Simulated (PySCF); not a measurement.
# Run report: C$_{8}$H$_{20}$O$_{2}$Si, excited-state calculation

System: C$_{8}$H$_{20}$O$_{2}$Si (SiMe2(OiPr)2).
Method: TDDFT PBE0/def2-SVPD, vertical, gas phase, core orbitals frozen in the response (PySCF 2.14.0).

The geometry comes from this level: PBE0-D3(BJ)/def2-SVP. It belongs to a series of runs on one base structure; here: two ligands: Cl to OiPr.

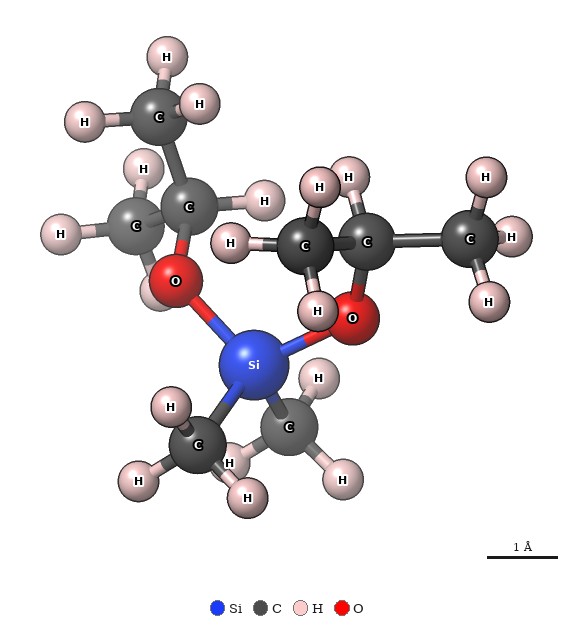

**Figure 1.** The structure as given in the input (ball-and-stick view, seen at an oblique angle).

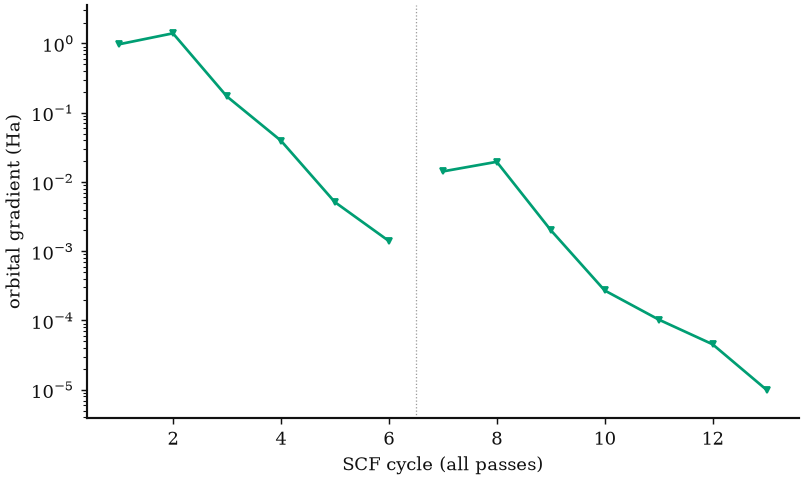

**Figure 2.** Convergence of the self-consistent field: orbital gradient against the SCF cycle. The dotted line marks the change from a coarse to the final integration grid. The first 6 cycles use a coarse grid, the final grid takes over at cycle 7, and the field converges after 13 cycles in all.

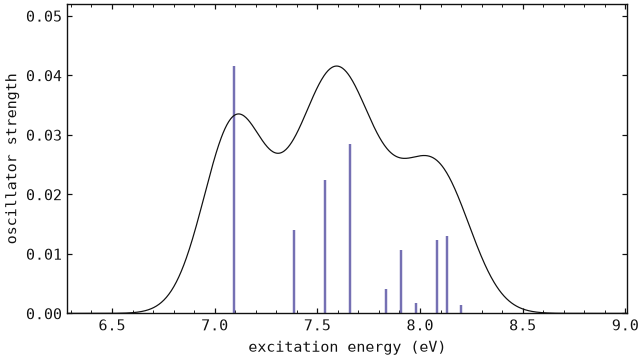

**Figure 3.** Computed excitations as sticks (degenerate states added up, dark ones marked on the axis), with a Gaussian envelope of 0.35 eV full width at half maximum, scaled to the tallest. Of the 10 states the lowest lies at 7.09 eV (f = 0.042); the strongest line is at 7.09 eV, or 175 nm (f = 0.042).

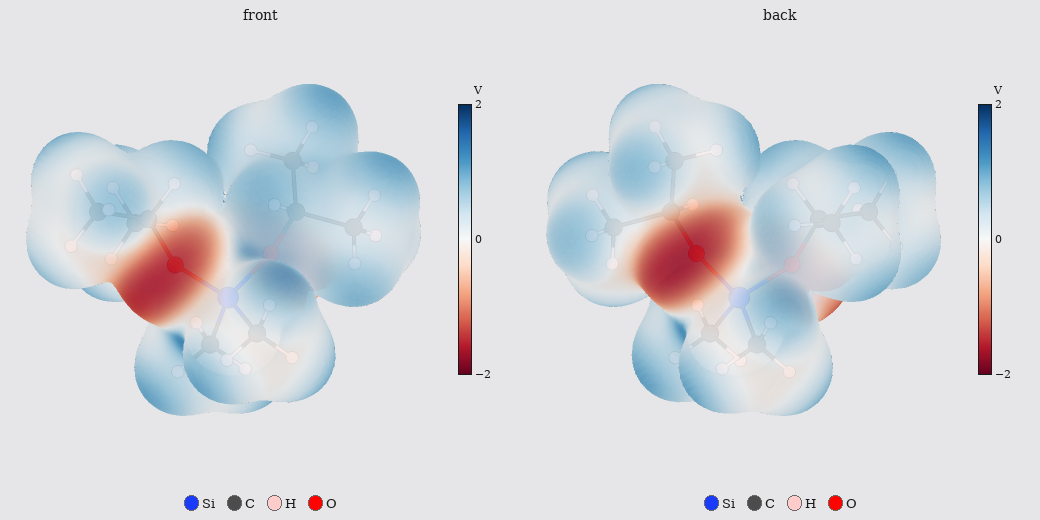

**Figure 4.** The molecular electrostatic potential painted on the density surface at 0.004 e/bohr³, seen face on and from behind; red is negative and blue positive.

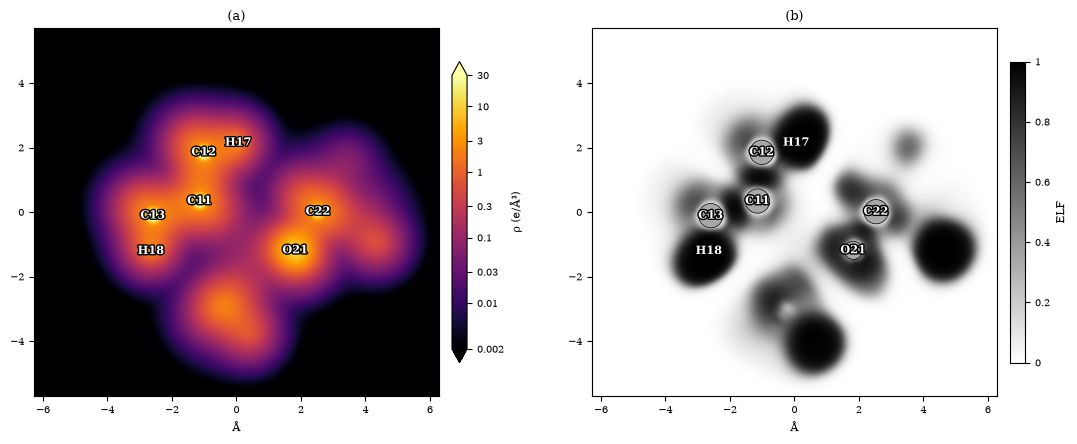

**Figure 5.** (a) total electron density; (b) ELF on the plane of atoms C12, C11 and C13. Grey discs, where drawn, cover atomic cores. Atoms in the plane: C, H and O. C–H (1.10 Å): ρ at the midpoint is about 1.9 e/Å³; the ELF climbs to about 1 towards the hydrogen, as it does in any bond to H (a covalent bond by its length).

The input and output of the run follow.

Input file
```
{"job": {"kind": "uv", "xc": "PBE0", "basis": "def2-SVPD", "ip": false, "nstates": 10}, "charge": 0, "multiplicity": 1}
Si     1.083266    -0.502833     0.382592
C      1.557638    -0.682879     2.176791
H      1.723430    -1.744772     2.416934
H      0.759244    -0.315274     2.839518
H      2.482130    -0.130259     2.404105
C      2.456688    -1.036778    -0.756582
H      2.657226    -2.113310    -0.643703
H      3.382009    -0.488536    -0.520367
H      2.207106    -0.840755    -1.809282
O      0.746954     1.078638    -0.039307
C     -0.212216     1.888338     0.615781
C     -1.029573     2.609826    -0.439755
C      0.491163     2.849761     1.558408
H     -0.897392     1.249499     1.210043
H     -0.368494     3.228482    -1.066106
H     -1.787545     3.261382     0.020785
H     -1.542084     1.889537    -1.094196
H      1.058491     2.301645     2.324958
H      1.198298     3.476544     0.993328
H     -0.229923     3.507043     2.067941
O     -0.293268    -1.430383     0.225656
C     -1.329779    -1.363213    -0.729631
C     -2.220202    -2.572857    -0.521003
C     -0.800264    -1.273627    -2.152063
H     -1.929893    -0.452583    -0.531098
H     -1.656169    -3.496883    -0.722890
H     -3.094527    -2.541880    -1.188430
H     -2.572478    -2.609801     0.519824
H     -0.217553    -0.351200    -2.296659
H     -0.154235    -2.137181    -2.376523
H     -1.629477    -1.266401    -2.875608
```

The first line tells a small driver script what to run in PySCF; the rest is the geometry in Å.

Launched with:
```bash
OMP_NUM_THREADS=2 python <driver script> task.json out
```

Log
```
coarse grid: 24888 points
cycle   1  E = -755.5637286639  dE =  8.278e-01  |g| = 9.704e-01  |ddm| = 1.248e+01
cycle   2  E = -755.3694389150  dE =  1.943e-01  |g| = 1.397e+00  |ddm| = 4.698e+00
cycle   3  E = -755.7572982313  dE = -3.879e-01  |g| = 1.712e-01  |ddm| = 2.899e+00
cycle   4  E = -755.7633438954  dE = -6.046e-03  |g| = 3.950e-02  |ddm| = 3.430e-01
cycle   5  E = -755.7637248474  dE = -3.810e-04  |g| = 5.118e-03  |ddm| = 9.606e-02
cycle   6  E = -755.7637306708  dE = -5.823e-06  |g| = 1.407e-03  |ddm| = 3.636e-02
final grid: 231448 points
cycle   7  E = -755.8790630999  dE = -8.908e-05  |g| = 1.418e-02  |ddm| = 3.252e-01
cycle   8  E = -755.8790281651  dE =  3.493e-05  |g| = 1.951e-02  |ddm| = 7.283e-02
cycle   9  E = -755.8791079055  dE = -7.974e-05  |g| = 2.021e-03  |ddm| = 4.170e-02
cycle  10  E = -755.8791087750  dE = -8.694e-07  |g| = 2.715e-04  |ddm| = 3.831e-03
cycle  11  E = -755.8791087895  dE = -1.449e-08  |g| = 1.033e-04  |ddm| = 1.056e-03
cycle  12  E = -755.8791087915  dE = -2.011e-09  |g| = 4.537e-05  |ddm| = 3.238e-04
cycle  13  E = -755.8791087918  dE = -3.861e-10  |g| = 9.988e-06  |ddm| = 1.042e-04
converged SCF energy = -755.8791087918

Static polarisability (au): isotropic 129.824, principal 120.272 131.633 137.567

Singlet excitations
state   eV       nm        f      main configurations
  1   7.0945    174.8   0.04156   H->L 0.96
  2   7.3876    167.8   0.01408   H-1->L 0.94
  3   7.5395    164.4   0.02236   H->L+1 0.57, H-2->L 0.35
  4   7.6568    161.9   0.02840   H-2->L 0.53, H->L+1 0.35
  5   7.8330    158.3   0.00408   H->L+2 0.64, H->L+3 0.27
  6   7.9073    156.8   0.01069   H-1->L+1 0.91
  7   7.9785    155.4   0.00168   H->L+3 0.60, H->L+2 0.25
  8   8.0813    153.4   0.01240   H-1->L+2 0.74
  9   8.1293    152.5   0.01296   H-2->L+1 0.79
 10   8.1981    151.2   0.00137   H-1->L+3 0.68, H-3->L 0.11

Triplet excitations (Tamm-Dancoff, eV): 6.9884 7.2974 7.3800 7.5598
```

Key numbers

- outcome: converged
- total energy: −755.879109 hartree
- HOMO: −7.59 eV
- LUMO: 0.50 eV
- dipole moment: 0.60 D
- mean polarisability: 129.82 a.u.
- lowest singlet excitation: 7.09 eV
- hardware: 2 CPU threads, shared host
- wall time: 1.9 min (CPU time 4.4 min)
- peak memory: 2.3 GiB

Hardware: 2 threads of AMD EPYC 7R43. The machine was shared with other jobs.
